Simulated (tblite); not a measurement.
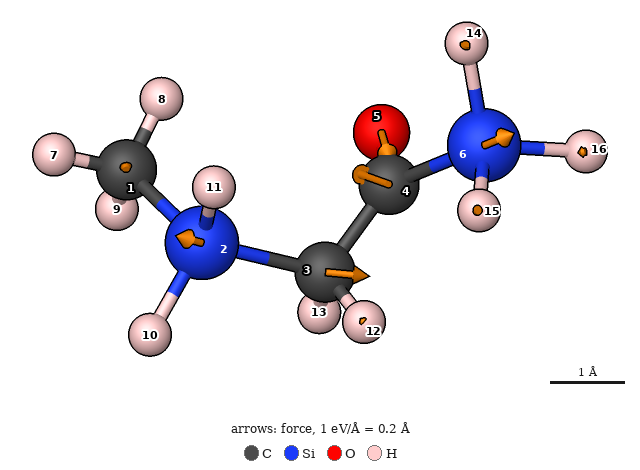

Starting geometry of C3H10OSi2 (charge +1, multiplicity 2) with the computed forces as orange arrows. A ball-and-stick model, seen at a tilt.

Computed with tblite, GFN2-xTB geometry optimisation, gas phase. 

**What follows when this structure is relaxed?**

It isn't relaxed: the largest force vector, on C4, is 5.11 eV/Å. The final displacements have little in common with the starting forces (cosine between the two patterns 0.16). The energy falls by 0.919 eV in 135 geometry steps. The atom that moves furthest after the best rigid fit is O5 (0.94 Å). Largest moves by element: O 0.94 Å, H 0.91 Å, C 0.39 Å, Si 0.25 Å. Some distances before and after: C4–Si6 1.890 → 2.105 Å, Si2–C3 1.850 → 2.023 Å, C3–C4 1.501 → 1.417 Å, C4–O5 1.244 → 1.183 Å. Bond angles that change, for instance: C4–Si6–H16 112.4° → 98.2°, C3–C4–O5 123.0° → 135.6°, C4–Si6–H15 110.0° → 98.3°. Among other motions, groups turn about C4–Si6 by about 50°.

The GFN2-xTB geometry optimisation behind this (16 atoms in its input) took 0.68 s of wall time on one thread of Arm Neoverse V2, with a peak memory of 0.18 GiB. The host was shared with other jobs.
